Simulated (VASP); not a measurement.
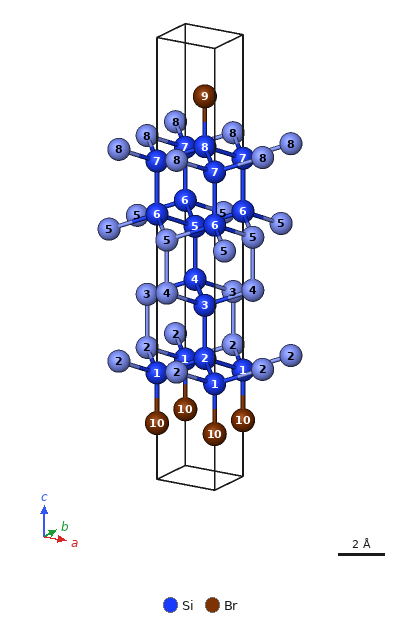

The structure as given in the input (ball-and-stick view of the cell of the calculation, seen slightly off an axis; neighbours outside the cell are drawn fainter; atoms are numbered from 1 in the order of the input). Near neighbours in the crystal (not all of them lie inside the picture): Si has 1 Br at 2.24 Å and 3 Si at 2.36 Å; Si has 4 Si at 2.36 to 2.37 Å; Br has 1 Si at 2.24 Å.

Run report: Si₄Br, workfunction calculation (part 1 of 2)

Si₄Br (slab, 10 atoms in the cell), computed with Kohn-Sham DFT of a periodic cell, PBE, VASP PAW PBE potentials, recommended, no spin polarisation (VASP 6.6.1).

INCAR
```
  PREC = Accurate
  ENCUT = 520
  EDIFF = 1E-6
  ISMEAR = 0
  SIGMA = 0.03
  LREAL = False
  LASPH = True
  NELM = 60
  ALGO = Fast
  ISIF = 2
  LWAVE = False
  LCHARG = True
  LDIPOL = True
  IDIPOL = 3
  DIPOL = 0.5 0.5 0.500
  GGA = PE
  LVHAR = True
  LVACPOTAV = True
  KPAR = 4
```

KPOINTS
```
regular mesh
0
Gamma
  8 8 1
```

POSCAR
```
Si4Br                                   
1.0
    3.8668983000      0.0000000000      0.0000000000
   -1.9334491000      3.3488322000      0.0000000000
    0.0000000000      0.0000000000     19.7612019600
  Si              Br            
     8     2
Direct
     0.0000000000000000    1.0000000000000000    0.2407046313345734
     0.6666669999999968    0.3333330000000032    0.2797635478908791
     0.6666669999999968    0.3333330000000032    0.3998641968025360
     0.3333330000000032    0.6666669999999968    0.4400041767028645
     0.3333330000000032    0.6666669999999968    0.5600009132971304
     0.0000000000000000    1.0000000000000000    0.6001408931974661
     0.0000000000000000    1.0000000000000000    0.7202364521091209
     0.6666669999999968    0.3333330000000032    0.7592953686654265
     0.6666669999999968    0.3333330000000032    0.8728239080288023
     0.0000000000000000    1.0000000000000000    0.1271760919711978
```

Command:
```bash
cat potpaw_PBE.64/Si/POTCAR potpaw_PBE.64/Br/POTCAR > POTCAR
mpirun -np 4 vasp_std > vasp.out
```

OSZICAR
```
N       E                     dE             d eps       ncg     rms          rms(c)
DAV:   1     0.197680449446E+03    0.19768E+03   -0.17980E+04   580   0.130E+03
DAV:   2    -0.289616706676E+02   -0.22664E+03   -0.21842E+03   731   0.204E+02
DAV:   3    -0.485047929799E+02   -0.19543E+02   -0.19160E+02   728   0.582E+01
DAV:   4    -0.491483843153E+02   -0.64359E+00   -0.64060E+00   752   0.121E+01
DAV:   5    -0.491693391286E+02   -0.20955E-01   -0.20934E-01   857   0.218E+00    0.118E+01
RMM:   6    -0.486233973060E+02    0.54594E+00   -0.36978E-01   621   0.227E+00    0.706E+00
RMM:   7    -0.483993073943E+02    0.22409E+00   -0.92660E-01   696   0.361E+00    0.564E-01
RMM:   8    -0.484010356259E+02   -0.17282E-02   -0.77306E-02   645   0.135E+00    0.201E-01
RMM:   9    -0.484032753835E+02   -0.22398E-02   -0.20729E-02   764   0.610E-01    0.196E-01
RMM:  10    -0.484035772184E+02   -0.30183E-03   -0.23663E-03   752   0.254E-01    0.124E-01
RMM:  11    -0.484036409506E+02   -0.63732E-04   -0.14041E-03   693   0.178E-01    0.196E-02
RMM:  12    -0.484036662913E+02   -0.25341E-04   -0.32594E-04   836   0.867E-02    0.372E-02
RMM:  13    -0.484036729882E+02   -0.66969E-05   -0.36366E-05   780   0.255E-02    0.498E-02
RMM:  14    -0.484036659842E+02    0.70040E-05   -0.12935E-05   688   0.175E-02    0.237E-02
RMM:  15    -0.484036630722E+02    0.29121E-05   -0.82189E-06   626   0.104E-02    0.130E-02
RMM:  16    -0.484036631307E+02   -0.58492E-07   -0.11030E-06   470   0.494E-03
   1 F= -.48403663E+02 E0= -.48403663E+02  d E =-.103761E-16
```

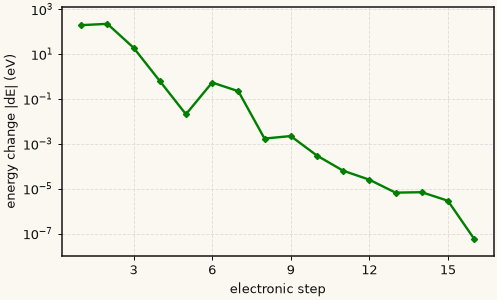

Convergence of the self-consistent field: energy change |dE| against the electronic step. It takes 16 electronic steps. The density is held fixed in the first few steps, and dE rises again when its update begins.

Parts of OUTCAR
```
PREC = Accurate
   ENCUT = 520
   EDIFF = 1E-6
   ISMEAR = 0
   LREAL = False
   LASPH = True
   NELM = 60
   ISIF = 2
   GGA = PE

 ion  position               nearest neighbor table
   1  0.000  0.000  0.241-  10 2.24   2 2.36   2 2.36   2 2.36
   2  0.667  0.333  0.280-   1 2.36   1 2.36   1 2.36   3 2.37
   3  0.667  0.333  0.400-   4 2.37   4 2.37   4 2.37   2 2.37
   4  0.333  0.667  0.440-   3 2.37   3 2.37   3 2.37   5 2.37
   5  0.333  0.667  0.560-   6 2.37   6 2.37   6 2.37   4 2.37
   6  0.000  0.000  0.600-   5 2.37   5 2.37   5 2.37   7 2.37
   7  0.000  0.000  0.720-   8 2.36   8 2.36   8 2.36   6 2.37
   8  0.667  0.333  0.759-   9 2.24   7 2.36   7 2.36   7 2.36
   9  0.667  0.333  0.873-   8 2.24
  10  0.000  0.000  0.127-   1 2.24

  LATTYP: Found a hexagonal cell.
 ALAT       =     3.8668983000
 C/A-ratio  =     5.1103495429

  Lattice vectors:

 A1 = (   3.8668983000,   0.0000000000,   0.0000000000)
 A2 = (  -1.9334491000,   3.3488322000,   0.0000000000)
 A3 = (   0.0000000000,   0.0000000000,  19.7612019600)

Analysis of symmetry for initial positions (statically):
=====================================================================
 Subroutine PRICEL returns:
 Original cell was already a primitive cell.

 Routine SETGRP: Setting up the symmetry group for a
 hexagonal supercell.

 Subroutine GETGRP returns: Found 12 space group operations
 (whereof  6 operations were pure point group operations)
 out of a pool of 24 trial point group operations.

The static configuration has the point symmetry C_3v.
 The point group associated with its full space group is D_3d.

Analysis of symmetry for dynamics (positions and initial velocities):
=====================================================================
 Subroutine PRICEL returns:
 Original cell was already a primitive cell.

 Routine SETGRP: Setting up the symmetry group for a
 hexagonal supercell.

 Subroutine GETGRP returns: Found 12 space group operations
 (whereof  6 operations were pure point group operations)
 out of a pool of 24 trial point group operations.

The dynamic configuration has the point symmetry C_3v.
 The point group associated with its full space group is D_3d.

 Subroutine INISYM returns: Found 12 space group operations
 (whereof  6 operations are pure point group operations),
 and found     1 'primitive' translations

----------------------------------------------------------------------------------------

                                     Primitive cell

  volume of cell :     255.8995

  direct lattice vectors                    reciprocal lattice vectors
     3.866898300  0.000000000  0.000000000     0.258605198  0.149305775  0.000000000
    -1.933449100  3.348832200  0.000000000     0.000000000  0.298611558  0.000000000
     0.000000000  0.000000000 19.761201960     0.000000000  0.000000000  0.050604209

  length of vectors
     3.866898300  3.866898308 19.761201960     0.298611558  0.298611558  0.050604209

  position of ions in fractional coordinates (direct lattice)
     0.000000000  0.000000000  0.240704631
     0.666667000  0.333333000  0.279763548
     0.666667000  0.333333000  0.399864197
     0.333333000  0.666667000  0.440004177
     0.333333000  0.666667000  0.560000913
     0.000000000  0.000000000  0.600140893
     0.000000000  0.000000000  0.720236452
     0.666667000  0.333333000  0.759295369
     0.666667000  0.333333000  0.872823908
     0.000000000  0.000000000  0.127176092

  ion indices of the primitive-cell ions
   primitive index   ion index
                 1           1
                 2           2
                 3           3
                 4           4
                 5           5
                 6           6
                 7           7
                 8           8
                 9           9
                10          10

----------------------------------------------------------------------------------------

 KPOINTS: regular mesh

Automatic generation of k-mesh.
 Grid dimensions read from file:
 generate k-points for:    8    8    1

 Generating k-lattice:

  Cartesian coordinates                     Fractional coordinates (reciprocal lattice)
     0.032325650  0.018663222  0.000000000     0.125000000  0.000000000  0.000000000
     0.000000000  0.037326445  0.000000000     0.000000000  0.125000000  0.000000000
     0.000000000  0.000000000  0.050604209     0.000000000  0.000000000  1.000000000

  Length of vectors
     0.037326445  0.037326445  0.050604209

  Shift w.r.t. Gamma in fractional coordinates (k-lattice)
     0.000000000  0.000000000  0.000000000

 Subroutine IBZKPT returns following result:
 ===========================================

 Found     10 irreducible k-points:

 Following reciprocal coordinates:
            Coordinates               Weight
  0.000000  0.000000  0.000000      1.000000
  0.125000  0.000000  0.000000      6.000000
  0.250000  0.000000  0.000000      6.000000
  0.375000  0.000000  0.000000      6.000000
  0.500000  0.000000  0.000000      3.000000
  0.125000  0.125000  0.000000      6.000000
  0.250000  0.125000  0.000000     12.000000
  0.375000  0.125000  0.000000     12.000000
  0.250000  0.250000  0.000000      6.000000
  0.375000  0.250000  0.000000      6.000000
   k-points           NKPTS =     10   k-points in BZ     NKDIM =     10   number of bands    NBANDS=     29
   number of dos      NEDOS =    301   number of ions     NIONS =     10
   total plane-waves  NPLWV = 135000
   dimension x,y,z NGX =    30 NGY =   30 NGZ =  150
   dimension x,y,z NGXF=    60 NGYF=   60 NGZF=  300
   ions per type =               8   2
   NGX,Y,Z   is equivalent  to a cutoff of  12.90, 12.90, 12.62 a.u.
   NGXF,Y,Z  is equivalent  to a cutoff of  25.80, 25.80, 25.24 a.u.
 SYSTEM =  unknown system
   PREC   = accura    normal or accurate (medium, high low for compatibility)
   ISTART =      0    job   : 0-new  1-cont  2-samecut
   ICHARG =      2    charge: 1-file 2-atom 10-const
   ISPIN  =      1    spin polarized calculation?
   LNONCOLLINEAR =      F non collinear calculations
   LSORBIT =      F    spin-orbit coupling
   LASPH  =      T    aspherical Exc in radial PAW
   ENCUT  =  520.0 eV  38.22 Ry    6.18 a.u.   7.19  7.19 36.74*2*pi/ulx,y,z
   NELM   =     60;   NELMIN=  2; NELMDL= -5     # of ELM steps
   EDIFF  = 0.1E-05   stopping-criterion for ELM
   LREAL  =      F    real-space projection
   EDIFFG = 0.1E-04   stopping-criterion for IOM
   NSW    =      0    number of steps for IOM
   IBRION =     -1    ionic relax: 0-MD 1-quasi-New 2-CG
   NFREE  =      0    steps in history (QN), initial steepest desc. (CG)
   ISIF   =      2    stress and relaxation
   ISYM   =      2    0-nonsym 1-usesym 2-fastsym
   POTIM  = 0.5000    time-step for ionic-motion
   TEBEG  =    0.0;   TEEND  =   0.0 temperature during run
   PSTRESS=    0.0 pullay stress
   NELECT =      46.0000    total number of electrons
   NUPDOWN=      -1.0000    fix difference up-down
   EMIN   =  10.00;   EMAX   =-10.00  energy-range for DOS
   EFERMI =   0.00;   METHOD = LEGACY
   ISMEAR =     0;   SIGMA  =   0.03  broadening in eV -4-tet -1-fermi 0-gaus
   EFERMI_NEDOS =   21; number of points for ismear=-14 and -15
   IALGO  =     68    algorithm
   IMIX   =      4    mixing-type and parameters
     AMIX     =   0.40;   BMIX     =  1.00
     AMIX_MAG =   1.60;   BMIX_MAG =  1.00
  volume/ion in A,a.u.               =      25.59       172.69
  Fermi-wavevector in a.u.,A,eV,Ry     =   0.923927  1.745969 11.614490  0.853641
  Thomas-Fermi vector in A             =   2.049617
   LORBIT       =      0    0 simple, 1 ext, 2 COOP (PROOUT), +10 PAW based schemes
   GGA     = PE    functional components
   LHFCALC =     F    Hartree Fock is set to
   AEXX    =    0.0000 exact exchange contribution
   IVDW    =     0    specifies the selected vdW correction
   LEPSILON=     F    determine dielectric tensor
   LRPA    =     F    only Hartree local field effects (RPA)
 non-spin polarized calculation
 RMM-DIIS sequential band-by-band and
 Gauss-broadening in eV      SIGMA  =   0.03
  energy-cutoff  :      520.00
  volume of cell :      255.90
 maximum number of plane-waves:      6911
 NGX is ok and might be reduce to    30
   NGX = 15   NGY = 15   NGZ = 73

 number of electron      45.9999998 magnetization

 dipolmoment           0.000000      0.000000     -0.000703 electrons x Angstroem

 Free energy of the ion-electron system (eV)
  ---------------------------------------------------
  ext. energy  EPLUGINS =         0.00000000
  ---------------------------------------------------
  free energy    TOTEN  =       -48.40366313 eV
```

The VASP run behind this took 41 s (wall time) on 4 MPI ranks of Intel Xeon Platinum 8488C (Sapphire Rapids). The host was shared with other jobs, which can slow a run.
